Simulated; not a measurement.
SiH₅Cl: several calculations on one system

### Relaxation

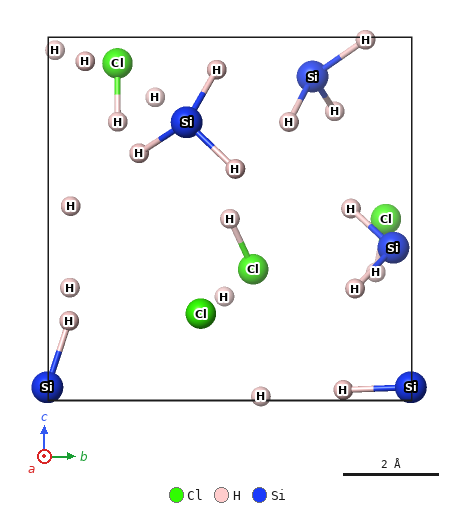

An amorphous cell of composition SiH5Cl, before the relaxation. Style: ball-and-stick. Shown: the cell of the calculation (origin shifted), along the a axis.

The cell holds 4 HCl + 4 SiH4. The run prepares the start of a later molecular dynamics calculation, from a guessed geometry.

All numbers below come from DFT LDA, scalar-relativistic, plane waves, PAW.

Input file:
```yaml
accuracy: low
crystal:
  lattice:
    - [7.705994, 0.0, 0.0]
    - [0.0, 7.705994, 0.0]
    - [0.0, 0.0, 7.705994]
  atoms:
    - { symbol: Cl, position: [0.6814604, 0.562477, 0.7459927] }
    - { symbol: H, position: [0.7463619, 0.498551, 0.8848847] }
    - { symbol: Cl, position: [0.1703974, 0.4184208, 0.6240148] }
    - { symbol: H, position: [0.3158273, 0.4834621, 0.6710205] }
    - { symbol: Cl, position: [0.7278744, 0.1890941, 0.3124739] }
    - { symbol: H, position: [0.7703614, 0.1897613, 0.1518995] }
    - { symbol: Cl, position: [0.4067182, 0.9276135, 0.8841075] }
    - { symbol: H, position: [0.3338491, 0.8998982, 0.7374388] }
    - { symbol: Si, position: [0.1972753, 0.3793614, 0.1503855] }
    - { symbol: H, position: [0.1013028, 0.4621956, 0.2951519] }
    - { symbol: H, position: [0.0845986, 0.2486852, 0.0651959] }
    - { symbol: H, position: [0.2482203, 0.513488, 0.0221505] }
    - { symbol: H, position: [0.3549794, 0.2930768, 0.2190436] }
    - { symbol: Si, position: [0.19262, 0.9961985, 0.4212456] }
    - { symbol: H, position: [0.36957, 1.0174473, 0.3486732] }
    - { symbol: H, position: [0.1906263, 1.0562612, 0.6040516] }
    - { symbol: H, position: [0.0680432, 1.10047, 0.3181068] }
    - { symbol: H, position: [0.1422405, 0.8106153, 0.4141507] }
    - { symbol: Si, position: [0.8145209, 0.9482249, 0.805304] }
    - { symbol: H, position: [0.9212785, 1.0602448, 0.9196889] }
    - { symbol: H, position: [0.7058376, 0.8315817, 0.9130624] }
    - { symbol: H, position: [0.7011123, 1.0582582, 0.6954828] }
    - { symbol: H, position: [0.9298551, 0.8428147, 0.6929819] }
    - { symbol: Si, position: [0.7074843, 0.7257466, 0.2763143] }
    - { symbol: H, position: [0.7818155, 0.8715932, 0.3774735] }
    - { symbol: H, position: [0.6574303, 0.5836161, 0.3959933] }
    - { symbol: H, position: [0.5520846, 0.7867118, 0.180587] }
    - { symbol: H, position: [0.8386068, 0.6610653, 0.1512033] }
basis:
  ecutwfc: 420.0
kpoints:
  mp_grid: { grid: [1, 1, 1] }
hamiltonian:
  xc: lda
scf:
  occupations: { method: fermi_dirac, width: 0.05 }
  lower_state_search: "off"
relax:
  f_tol: 0.3
  max_steps: 15
  adjacent_minimum: "off"
output:
  write_density: true
  write_potential: true
  elf: true
  volumetric_format: npy
```

Command:
```bash
dft run input.yaml --threads 1 --pin off --max-ram 3072MiB --backend cpu --events-out ev --progress --plain --runs-dir out
```

> Where does the relaxation end?

After 12 geometry steps the energy has fallen by 1.501 eV per cell of the calculation. The largest force component left free by the constraints goes from 0.74 to 0.21 eV/Å. The atom that moves furthest is H2 (1.36 Å roughly along [−1 −1 1]). Largest moves by element: H 1.36 Å, Cl 1.30 Å, Si 0.29 Å. The cell stays as it was. Near-neighbour distances that change, for instance: Cl1–H2 1.280 → 1.342 Å, Cl3–H4 1.280 → 1.332 Å, Si19–H20 1.483 → 1.519 Å, Cl7–H8 1.280 → 1.311 Å. Among the angles between lasting bonds that change: H16–Si14–H17 109.5° → 106.8°, H21–Si19–H22 109.5° → 112.1°.

History of the run:

| step | E − E(0), meV/atom | largest force component, eV/Å |
| --- | --- | --- |
| 0 | 0.00 | 0.7357 |
| 1 | -13.93 | 0.3185 |
| 2 | -20.46 | 0.9382 |
| 3 | -27.50 | 0.7177 |
| 4 | -31.88 | 0.6757 |
| 5 | -35.57 | 0.4847 |
| 6 | -39.05 | 0.3608 |
| 7 | -42.06 | 0.4873 |
| 8 | -45.02 | 0.4994 |
| 9 | -47.47 | 0.6326 |
| 10 | -49.76 | 0.6455 |
| 11 | -52.20 | 0.4008 |
| 12 | -53.59 | 0.2117 |

Final geometry:

```xyz
28
Lattice="7.7060 0.0000 0.0000 0.0000 7.7060 0.0000 0.0000 0.0000 7.7060" Properties=species:S:1:pos:R:3 pbc="T T T"
Cl    5.0020    3.8087    6.4782
H     4.9941    2.9448    7.5045
Cl    2.1503    3.8284    4.6639
H     3.1611    3.7026    5.5219
Cl    5.3371    1.6046    1.1473
H     6.3246    1.1526    0.3753
Cl    2.8229    6.7547    6.9638
H     2.2262    7.1914    5.8809
Si    1.3930    3.1846    1.1141
H     0.4380    3.5380    2.2132
H     0.7139    2.2284    0.1793
H     1.7949    4.4127    0.3594
H     2.6040    2.5244    1.6886
Si    1.5187    7.5872    3.1424
H     2.9112    0.0955    2.6399
H     1.4916    0.2198    4.6106
H     0.5537    0.8059    2.4667
H     1.0861    6.1675    2.9566
Si    6.5421    7.3672    6.1554
H     7.3945    0.6813    6.8901
H     5.8377    6.5583    7.1900
H     5.5905    0.4278    5.2995
H     7.4474    6.5192    5.3282
Si    5.2657    5.5560    2.3064
H     5.8031    6.7823    2.9852
H     4.8923    4.5493    3.3492
H     4.0529    5.9164    1.5042
H     6.3174    4.9873    1.4061
```

After the run, drawn alike:

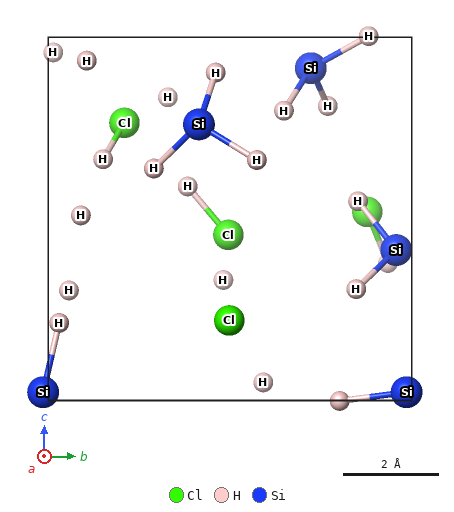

Limits of the set-up: the program's low-accuracy preset was used; the periodic images lie only 7.7 Å apart, so the values are limited by the cell's size.

### Dynamics

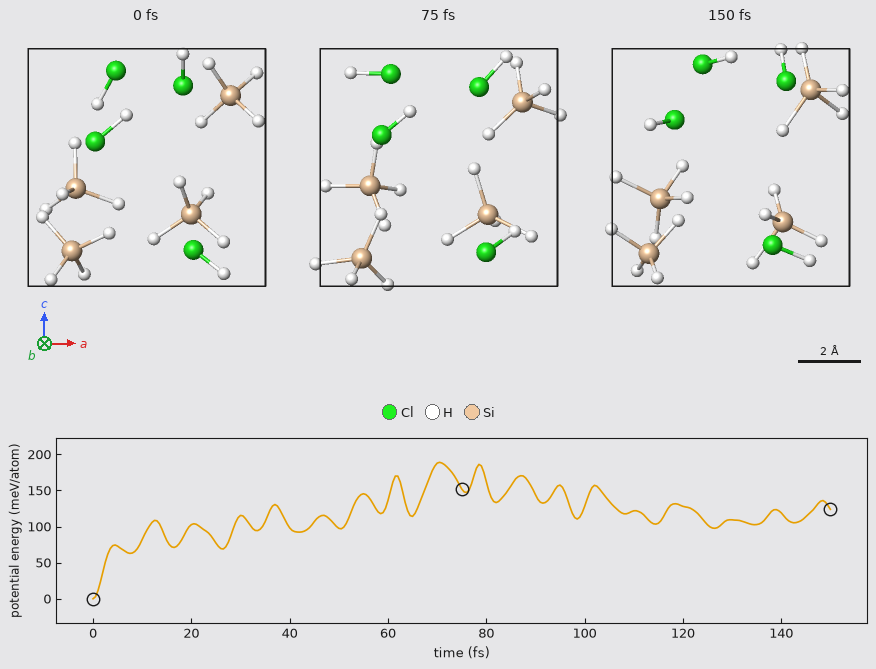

First-principles dynamics of a periodic cell with 4 HCl + 4 SiH4 at 0.995 g/cm³, 150 fs long. Frames and the history of the run. Style: ball-and-stick. Shown: the simulation cell, along the b axis. Atoms that leave the cell re-enter on the other side.

The calculation used an electronic-structure code, DFT LDA, scalar-relativistic, plane waves, PAW. Run with plane-wave cutoff 420 eV; k-point mesh 1 × 1 × 1; Fermi-Dirac smearing 0.05 eV; low-accuracy preset; Langevin thermostat (NVT); set temperature 1500 K; time step 0.5 fs; friction 0.02 per fs.

Question: What do the frames and curves show?

Answer: In the second half of the run the atoms are, in the root-mean-square, this far from where they began (common drift taken out): H 1.88 Å, Si 0.51 Å, Cl 0.45 Å. The heavy atoms stay within a fraction of a molecule's size of their starting places, while the hydrogen atoms travel further, as molecules turn; so short a run doesn't tell a liquid from a solid. Over the second half the temperature averages 1323 K (spread ±140 K). The potential energy still changes at the end, so equilibrium isn't shown. The potential energy in the second half lies on average 128 meV per atom above the first frame.

Limits of the set-up: the program's low-accuracy preset was used; the periodic images lie only 7.7 Å apart, so the values are limited by the cell's size.

Cost: 4.9 min on 1 thread of Arm Neoverse V2 (shared host), peak memory 0.38 GiB.

### Dynamics

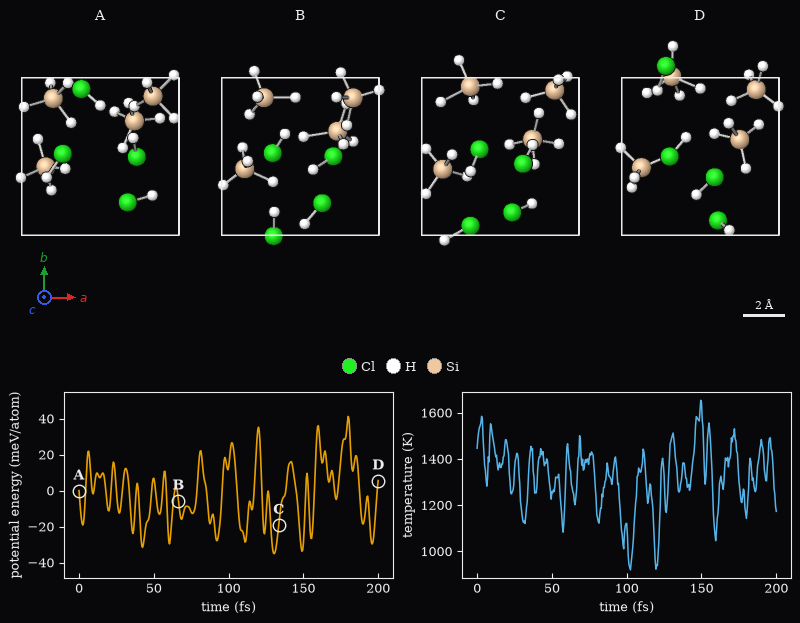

Molecular dynamics of a periodic cell with 4 HCl + 4 SiH4 at 0.995 g/cm³, 200 fs long. It starts from the last geometry of an earlier run, with fresh velocities. Frames (A at 0 fs, B at 66 fs, C at 134 fs, D at 200 fs) and the history of the run. Style: ball-and-stick. Shown: the simulation cell, along the c axis. Atoms that leave the cell re-enter on the other side.

These are results of an electronic-structure code, DFT LDA, scalar-relativistic, plane waves, PAW, not measurements. Set-up: plane-wave cutoff 420 eV; k-point mesh 1 × 1 × 1; Fermi-Dirac smearing 0.05 eV; low-accuracy preset; Langevin thermostat (NVT); set temperature 1500 K; time step 0.5 fs; friction 0.005 per fs.

Question: What do the frames and curves show?

Answer: Root-mean-square distances from the starting positions over the second half, with the common drift of all atoms taken out: H 1.96 Å, Cl 1.13 Å, Si 0.98 Å. The molecules turn and drift from their places. Over the second half the temperature averages 1317 K (spread ±153 K). The potential energy in the second half lies on average 0.1 meV per atom above the first frame.

Limits of the set-up: the program's low-accuracy preset was used; the periodic images lie only 7.7 Å apart, so the values are limited by the cell's size.

Cost: 6.5 min on 1 thread of Arm Neoverse V2 (shared host), peak memory 0.38 GiB.
